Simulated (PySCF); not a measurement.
# DyCl₄−: ligand-field states

What do calculations give for the ligand-field states of DyCl₄−?

Computed with PySCF 2.14.0 and routines of our own; the level stands in each step. Atoms count from 0.

## 1. The system as given

5 atoms, charge -1, states of the metal's open shell are computed; geometry from: model geometry, bond lengths from ionic radii.

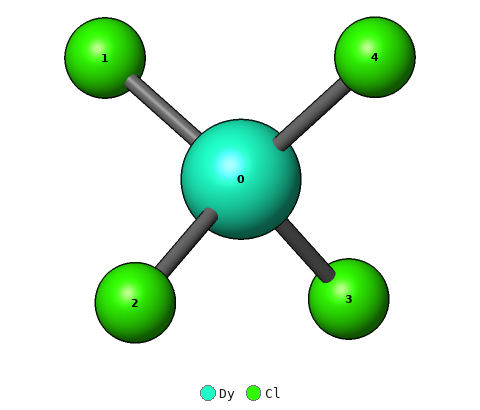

The starting geometry (dysprosium teal, chlorine green); sticks join atoms by distance alone.

## 2. Ligand-field states: state-averaged CASSCF in water

Job settings and geometry (Å):

```
{"job": {"kind": "lf", "basis": {"metal": "x2c-TZVPall", "ligand": "x2c-SVPall"}, "nevpt": false, "solvent": "water", "roots": {"6": 21, "4": 128, "2": 130}}, "charge": -1, "metal": "Dy", "open_shell": "f9"}
Dy     0.000000     0.000000     0.000000
Cl     1.444530     1.444530     1.444531
Cl    -1.444530    -1.444530     1.444531
Cl    -1.444530     1.444530    -1.444531
Cl     1.444530    -1.444530    -1.444531
```

With the program's defaults for keys left out, this is: state-averaged CASSCF of the metal f shell, state-interaction spin-orbit coupling.

Started as:

```bash
OMP_NUM_THREADS=1 python lf_run.py task.json out
```

The driver reads the jobs from task.json and runs them one after another.

Standard output:

```text
basis functions 176, electrons 135, active (9e, 7o)
stage 1: DIIS on the effective Fock matrix, level shift 0.30
cycle   1  E = -13971.3292442409  dE = -1.397e+04  max|g| = 6.420e+00
cycle   2  E = -13947.9699506555  dE =  2.336e+01  max|g| = 7.453e+00
cycle   3  E = -13726.1977418460  dE =  2.218e+02  max|g| = 1.831e+01
cycle   4  E = -13994.8395391945  dE = -2.686e+02  max|g| = 1.586e+00
cycle   5  E = -13995.5361610553  dE = -6.966e-01  max|g| = 8.441e-01
cycle   6  E = -13996.2934645806  dE = -7.573e-01  max|g| = 7.873e-01
cycle   7  E = -13996.4540102411  dE = -1.605e-01  max|g| = 2.947e-01
cycle   8  E = -13996.4099870442  dE =  4.402e-02  max|g| = 2.260e-01
cycle   9  E = -13996.0838623786  dE =  3.261e-01  max|g| = 5.085e-01
cycle  10  E = -13995.5047171039  dE =  5.791e-01  max|g| = 8.362e-01
cycle  11  E = -13995.6779520822  dE = -1.732e-01  max|g| = 7.416e-01
cycle  12  E = -13995.9360433090  dE = -2.581e-01  max|g| = 6.032e-01
cycle  13  E = -13996.0659519252  dE = -1.299e-01  max|g| = 4.863e-01
cycle  14  E = -13996.1265937819  dE = -6.064e-02  max|g| = 4.658e-01
cycle  15  E = -13996.0398750021  dE =  8.672e-02  max|g| = 5.404e-01
stage 2: quasi-Newton rotations from the point of smallest gradient
cycle  17  E = -13996.5877020759  dE = -1.777e-01  max|g| = 1.029e-01
cycle  19  E = -13996.5985448508  dE = -1.084e-02  max|g| = 4.560e-02
cycle  20  E = -13996.6024424077  dE = -3.898e-03  max|g| = 1.451e-02
cycle  21  E = -13996.6025962645  dE = -1.539e-04  max|g| = 4.505e-03
cycle  22  E = -13996.6026093108  dE = -1.305e-05  max|g| = 4.647e-04
cycle  23  E = -13996.6026099706  dE = -6.598e-07  max|g| = 1.860e-04
cycle  24  E = -13996.6026100279  dE = -5.730e-08  max|g| = 2.850e-05
cycle  25  E = -13996.6026100319  dE = -3.965e-09  max|g| = 1.287e-05
cycle  26  E = -13996.6026100323  dE = -3.783e-10  max|g| = 3.466e-06
converged average energy = -13996.6026100323

 mult deg   label        CASSCF/cm-1   NEVPT2/cm-1
   6   3   6T2                 0.0
   6   2   6E                  6.1
   6   3   6T2               106.0
   6   3   6T1               122.1
   6   1   6A1              7360.5
   6   3   6T1              7440.2
   6   3   6T2              7474.5
   4   1   4A2             24538.2
   4   3   4T2             24548.8
   4   3   4T1             24558.6
   4   1   4A1             24566.2
   4   3   4T1             24619.4
   4   2   4E              24631.0
   4   1   4A1             24810.4
   4   3   4T1             24849.5
   4   3   4T2             24900.3
   4   1   4A1             24936.1
   4   3   4T1             24945.0
   4   1   4A2             24948.8
   4   3   4T2             24961.9
   4   3   4T2             25001.9
   4   2   4E              25005.6
   4   3   4T1             25053.1
   4   3   4T2             25059.8
   4   3   4G              25990.8
   4   3   4T2             25994.6
   4   3   4T1             25997.6
   4   1   4A1             29294.6
   4   3   4T1             29308.7
   4   3   4T2             29322.6
   4   2   4E              29334.6
   4   3   4T2             29339.7
   4   3   4T1             29366.3
   4   2   4E              30714.0
   4   3   4T2             30716.7
   4   1   4A2             30723.5
   4   3   4T2             30776.7
   4   3   4T1             30784.6
   4   5   4L              30796.9
   4   3   4T1             32613.4
   4   2   4E              32677.1
   4   3   4T1             34118.8
   4   3   4T2             34134.0
   4   2   4E              34150.0
   4   3   4T2             34167.0
   6   3   6T2             34500.5
   2   3   2T1             36840.0
   2   2   2E              36844.0
   2   3   2T2             36850.9
   2   3   2T1             36918.8
   2   2   2E              36931.6
   2   3   2T2             36939.2
   2   1   2A2             36948.8
   4   3   4T2             37269.9
   4   1   4A2             37421.5
   4   3   4T2             37504.3
   4   3   4T1             37533.6
   4   2   4E              37541.1
   2   3   2T2             38499.9
   2   2   2E              38511.2

spin-orbit levels / cm-1
      0.00  x4  6T2 0.58 6E 0.22 6T1 0.10
     19.84  x4  6T2 0.33 6E 0.31 6T1 0.22
     21.54  x2  6E 0.34 6T2 0.32 6T2 0.27
     90.09  x2  6T2 0.62 6T1 0.33
     93.19  x4  6T1 0.52 6T2 0.43
   3473.47  x2  6E 0.55 6T1 0.29 6T2 0.09
   3478.42  x4  6T2 0.46 6T1 0.22 6T2 0.19
   3484.77  x2  6T2 0.45 6T2 0.44 6T1 0.05
   3504.06  x2  6T2 0.45 6T1 0.21 6E 0.18
   3510.07  x4  6T1 0.43 6T2 0.26 6T2 0.14
   5944.76  x2  6T2 0.47 6T2 0.38 6T1 0.06
   5954.31  x4  6E 0.37 6T2 0.37 6T1 0.15
   5960.09  x2  6T1 0.35 6T2 0.31 6E 0.16
   5965.15  x4  6T1 0.43 6T2 0.32 6T2 0.16
   7854.98  x4  6T2 0.36 6T2 0.29 6E 0.23
   7872.27  x2  6T1 0.46 6T2 0.29 6E 0.12
   7880.02  x4  6T1 0.35 6T2 0.25 6T2 0.21
   9357.12  x4  6T2 0.37 6T2 0.29 6E 0.22
   9375.23  x2  6T1 0.49 6T2 0.26 6E 0.13
   9384.70  x2  6T1 0.41 6T2 0.22 6T2 0.20
```

It took 42 s on 1 thread of Arm Neoverse V1, shared host; peak memory 0.56 GiB.

From this job:

```
             quantity      value
spin-orbit constant ζ  1937 cm⁻¹
```

Powder susceptibility:

```
T (K)  χT (cm³ K/mol)  μ(eff)
    2          10.233    9.05
    5          11.131    9.44
   10          12.277    9.91
   20          13.165   10.26
   30          13.460   10.38
   50          13.713   10.47
   75          13.846   10.52
  100          13.908   10.55
  150          13.961   10.57
  200          13.985   10.57
  250          13.998   10.58
  300          14.008   10.58
```

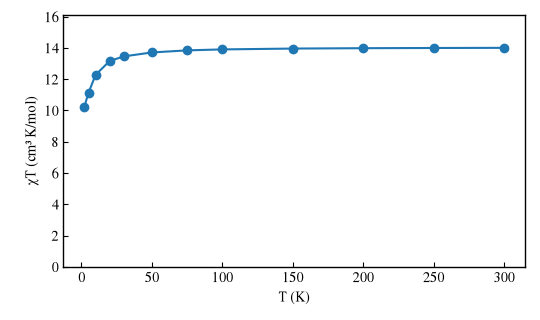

χT against temperature.

## 3. Ligand-field states: state-averaged CASSCF (squeeze 0.7) in water

Job settings and geometry (Å):

```
{"job": {"kind": "lf", "basis": {"metal": "x2c-TZVPall", "ligand": "x2c-SVPall"}, "nevpt": false, "solvent": "water", "roots": {"6": 21, "4": 128, "2": 130}, "max_cycle": 99}, "charge": -1, "metal": "Dy", "open_shell": "f9"}
Dy     0.000000     0.000000     0.000000
Cl     1.011171     1.011171     1.011172
Cl    -1.444530    -1.444530     1.444531
Cl    -1.444530     1.444530    -1.444531
Cl     1.444530    -1.444530    -1.444531
```

Method: state-averaged CASSCF of the metal f shell, state-interaction spin-orbit coupling.

Standard output:

```text
basis functions 176, electrons 135, active (9e, 7o)
stage 1: DIIS on the effective Fock matrix, level shift 0.30
cycle   1  E = -13966.6493912607  dE = -1.397e+04  max|g| = 6.666e+00
cycle   2  E = -13938.7002988374  dE =  2.795e+01  max|g| = 7.295e+00
cycle   3  E = -13711.8203286096  dE =  2.269e+02  max|g| = 1.941e+01
cycle   4  E = -13992.9968168273  dE = -2.812e+02  max|g| = 1.665e+00
cycle   5  E = -13995.4910439028  dE = -2.494e+00  max|g| = 5.414e-01
cycle   6  E = -13995.8688721276  dE = -3.778e-01  max|g| = 5.266e-01
cycle   7  E = -13995.9954690321  dE = -1.266e-01  max|g| = 3.985e-01
cycle   8  E = -13996.0910987337  dE = -9.563e-02  max|g| = 3.310e-01
cycle   9  E = -13995.7088252527  dE =  3.823e-01  max|g| = 5.653e-01
cycle  10  E = -13995.0324483283  dE =  6.764e-01  max|g| = 9.538e-01
cycle  11  E = -13993.8765687302  dE =  1.156e+00  max|g| = 1.314e+00
cycle  12  E = -13992.7282433699  dE =  1.148e+00  max|g| = 1.649e+00
cycle  13  E = -13991.9017601859  dE =  8.265e-01  max|g| = 1.851e+00
cycle  14  E = -13990.7673026389  dE =  1.134e+00  max|g| = 2.222e+00
cycle  15  E = -13989.8142189215  dE =  9.531e-01  max|g| = 2.364e+00
stage 2: quasi-Newton rotations from the point of smallest gradient
cycle  17  E = -13996.2265551198  dE = -1.355e-01  max|g| = 1.039e-01
cycle  18  E = -13996.2362895285  dE = -9.734e-03  max|g| = 4.680e-02
cycle  19  E = -13996.2372660661  dE = -9.765e-04  max|g| = 2.239e-02
cycle  20  E = -13996.2375559284  dE = -2.899e-04  max|g| = 3.911e-03
cycle  21  E = -13996.2375879080  dE = -3.198e-05  max|g| = 1.869e-03
cycle  22  E = -13996.2375916618  dE = -3.754e-06  max|g| = 5.173e-04
cycle  23  E = -13996.2375922718  dE = -6.100e-07  max|g| = 1.728e-04
cycle  24  E = -13996.2375923287  dE = -5.691e-08  max|g| = 4.948e-05
cycle  25  E = -13996.2375923337  dE = -5.080e-09  max|g| = 9.968e-06
converged average energy = -13996.2375923337

 mult deg   label        CASSCF/cm-1   NEVPT2/cm-1
   6   1   6A1                 0.0
   6   2   6E                 28.2
   6   2   6E                190.6
   6   1   6A1               801.2
   6   1   6A2               819.6
   6   2   6E               1609.3
   6   2   6E               1630.3
   6   1   6A1              7574.9
   6   1   6A2              7587.9
   6   2   6E               8262.9
   6   1   6A1              8268.9
   6   2   6E               8341.7
   4   2   4E              24416.6
   4   1   4A2             24438.3
   4   2   4T2             24473.4
   4   2   4E              24500.7
   4   1   4A1             24710.0
   4   1   4A2             24723.1
   4   2   4E              24745.5
   4   1   4A1             24765.8
   4   1   4A2             24925.4
   4   1   4A1             24931.0
   4   2   4E              24978.6
   4   1   4A2             25086.2
   4   1   4A1             25086.5
   4   2   4E              25100.0
   4   3   4T1             25152.9
   4   2   4E              25225.7
   4   2   4E              25260.6
   4   2   4E              25270.5
   4   2   4E              25345.5
   4   2   4T1             25497.1
   4   1   4A2             25511.2
   4   1   4A1             25522.3
   4   2   4E              25633.6
   4   2   4E              25656.6
   4   2   4E              25979.2
   4   1   4A2             26031.0
   4   2   4E              26151.9
   4   1   4A2             26664.6
   4   1   4A1             26674.9
   4   2   4E              26798.8
   4   1   4A1             29290.7
   4   1   4A2             29324.8
   4   2   4E              29349.2
   4   2   4E              29383.1
   4   2   4E              29470.7
   4   3   4T1             29517.4
   4   1   4A2             29705.9
   4   1   4A1             29706.1
   4   2   4E              29738.6
   4   2   4E              30854.8
   4   2   4E              30923.4
   4   1   4A2             30941.7
   4   1   4A1             30941.7
   4   1   4A1             31039.6
   4   1   4A2             31053.5
   4   2   4E              31098.6
   4   2   4E              31145.1
   4   2   4E              31156.9

spin-orbit levels / cm-1
      0.00  x2  6E 0.46 6A1 0.38 6E 0.10
     55.21  x2  6E 0.45 6A1 0.26 6E 0.21
    178.54  x2  6E 0.37 6E 0.37 6A1 0.09
    393.03  x2  6E 0.46 6E 0.19 6A2 0.13
    722.29  x2  6E 0.35 6A1 0.23 6A2 0.23
   1154.72  x2  6E 0.37 6A1 0.25 6A2 0.25
   1497.01  x2  6E 0.95
   1517.18  x2  6E 0.63 6E 0.32 4E 0.03
   3502.90  x2  6E 0.51 6E 0.38 6A1 0.04
   3600.96  x2  6E 0.31 6A1 0.29 6E 0.22
   3783.70  x2  6A1 0.35 6A1 0.15 6E 0.14
   4020.63  x2  6E 0.45 6E 0.18 6A2 0.16
   4269.46  x2  6E 0.46 6E 0.36 6E 0.10
   4593.35  x2  6E 0.38 6E 0.21 6A1 0.19
   4938.68  x2  6E 0.64 6E 0.33
   6051.79  x2  6E 0.53 6A1 0.18 6E 0.13
   6171.34  x2  6E 0.60 6A1 0.14 6A2 0.14
   6340.12  x2  6A1 0.36 6E 0.17 6A1 0.11
   6521.33  x2  6E 0.30 6E 0.29 6E 0.27
   6801.30  x2  6E 0.35 6A2 0.18 6A1 0.18
   7331.01  x2  6E 0.51 6E 0.37 6A1 0.04
   7992.17  x2  6E 0.38 6E 0.27 6A2 0.12
   8129.88  x2  6E 0.28 6A1 0.23 6E 0.12
   8310.59  x2  6E 0.29 6E 0.26 6E 0.21
   8570.21  x2  6E 0.31 6E 0.17 6A1 0.16
   9135.81  x2  6E 0.50 6E 0.35 6A1 0.05
   9464.96  x2  6E 0.26 6E 0.24 6A2 0.15
   9633.52  x2  6E 0.33 6E 0.22 6E 0.18
   9819.90  x2  6A1 0.48 6A2 0.48
  10022.75  x2  6E 0.23 6E 0.23 6A1 0.15
```

Run time: 35 s. Hardware: 1 thread of Arm Neoverse V1, shared host; peak memory 0.56 GiB.

It converged, yet the result is unsound: one atom of the first bond was moved so that the bond is 0.7 times as long.

## 4. Summary of results

| quantity | value |
| --- | --- |
| spin-orbit constant ζ (step 2, state-averaged CASSCF in water) | 1937 cm⁻¹ |
| ground multiplicity, μ(eff) at 300 K (step 2, 4 donors at 2.50 Å) | 6, 10.58 μB |
| runs | 0 failed, 1 ended on unsound input |

In words: In step 2, χT goes from 10.23 at 2 K to 14.01 cm³ K/mol at 300 K, as higher levels fill or mix in.
